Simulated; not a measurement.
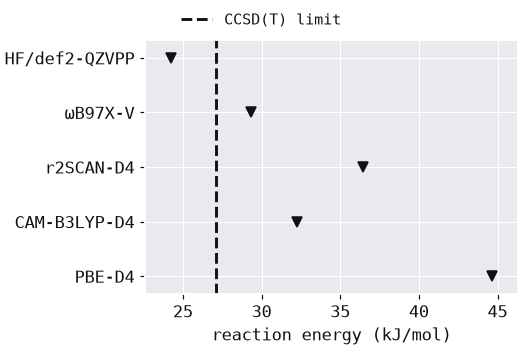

Electronic reaction energy of Ge₂H₄F₂ ([F][GeH]([F])[GeH3]) + CH₅BFN (CNBF) → CH₇BFGeN (C[N]([GeH3])BF) + GeH₂F₂ ([F][GeH2][F]) (SMILES in brackets) at several levels (functionals in def2-TZVPP unless a basis is named), isolated molecules at PBE0-D4 triple-zeta geometries, minima by their frequencies, no zero-point or thermal terms. The line is frozen-core CCSD(T) at the basis limit (MP2 extrapolated from triple and quadruple zeta, plus CCSD(T) less MP2 in a smaller set). The limit lies 5.3 kJ/mol from CCSD(T)/def2-TZVPP, so the line itself is uncertain by a part of that.

What range do the values span, the line included?

Answer. From 24.2 kJ/mol (HF/def2-QZVPP) to 44.7 kJ/mol (PBE-D4).

Give the values.

Answer.
```csv
level,kJ/mol,less CCSD(T) limit
HF/def2-QZVPP,24.2,−2.8
ωB97X-V,29.3,2.2
r2SCAN-D4,36.5,9.4
CAM-B3LYP-D4,32.3,5.2
PBE-D4,44.7,17.6
CCSD(T) limit,27.1,0.0
```

Caveats: no scalar relativity up to krypton; outer-core shells are correlated without core-valence functions, which makes the correlated values less sure; one conformer of each flexible molecule.
